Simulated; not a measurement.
```yaml
atoms:
  - { symbol: Ga, position_ang: [-0.0938, 0.0195, -0.0210] }
  - { symbol: C, position_ang: [-0.1913, 0.4385, 1.9764] }
  - { symbol: H, position_ang: [-1.2056, 0.3006, 2.4015] }
  - { symbol: H, position_ang: [0.5419, -0.0367, 2.6718] }
  - { symbol: H, position_ang: [0.0558, 1.5200, 2.0530] }
  - { symbol: C, position_ang: [1.6597, 0.3304, -0.9169] }
  - { symbol: H, position_ang: [1.7331, -0.3815, -1.7679] }
  - { symbol: H, position_ang: [1.6105, 1.3390, -1.3872] }
  - { symbol: C, position_ang: [2.8853, 0.2192, -0.0010] }
  - { symbol: H, position_ang: [3.8404, 0.4017, -0.5396] }
  - { symbol: H, position_ang: [2.8433, 0.9482, 0.8357] }
  - { symbol: H, position_ang: [2.9613, -0.7896, 0.4566] }
  - { symbol: C, position_ang: [-1.8343, -0.2263, -0.9388] }
  - { symbol: H, position_ang: [-2.4807, -0.9286, -0.3741] }
  - { symbol: H, position_ang: [-2.3685, 0.7468, -0.9875] }
  - { symbol: H, position_ang: [-1.7206, -0.6023, -1.9748] }
  - { symbol: F, position_ang: [0.3957, -2.0977, 0.9481] }
  - { symbol: H, position_ang: [0.2960, -1.4272, 1.6313] }
```

The calculation used RKS PBE/def2-SVP.

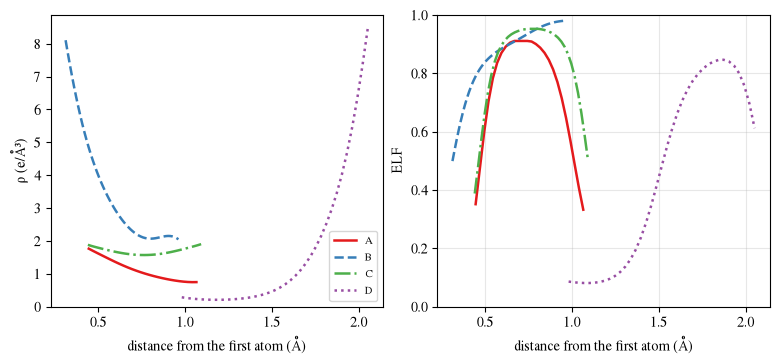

C$_{4}$H$_{11}$Ga···HF. Electron density and electron localisation function along straight lines between neighbouring atoms. The curves leave out the atomic cores.

Question: Which curve belongs to which contact (C–C, C–Ga, F–H and Ga–F)? The first atom named is at distance zero.

Answer: Curve A: C–Ga (1.98 Å): the density is about 0.76 e/Å³ at the midpoint; the ELF peaks at about 0.90 in the valence shell of C, 0.7 Å from its nucleus, and is about 0.55 at the midpoint. Curve B: F–H (0.96 Å): the density is about 4.3 e/Å³ at the midpoint; the ELF climbs to about 0.95 towards the hydrogen, as it does in any bond to H: a covalent bond by its length. Curve C: C–C (1.53 Å): ρ at the midpoint is about 1.6 e/Å³; the ELF peaks at about 0.95 between the atoms, as expected for a covalent bond. Curve D: Ga1···F17 (2.38 Å): the density falls to about 0.21 e/Å³ on the way; the ELF dips to about 0.10 between them.

The PBE/def2-SVP relaxation behind this (18 atoms in its input) took 80 s of wall time on 4 threads of Arm Neoverse V2, with a peak memory of 0.25 GiB. Command: `dft run input.yaml --threads 4 --pin off --max-ram 5120MiB --backend cpu --events-out ev --progress --plain --runs-dir out`. The host was shared with other jobs. The program was a development build.
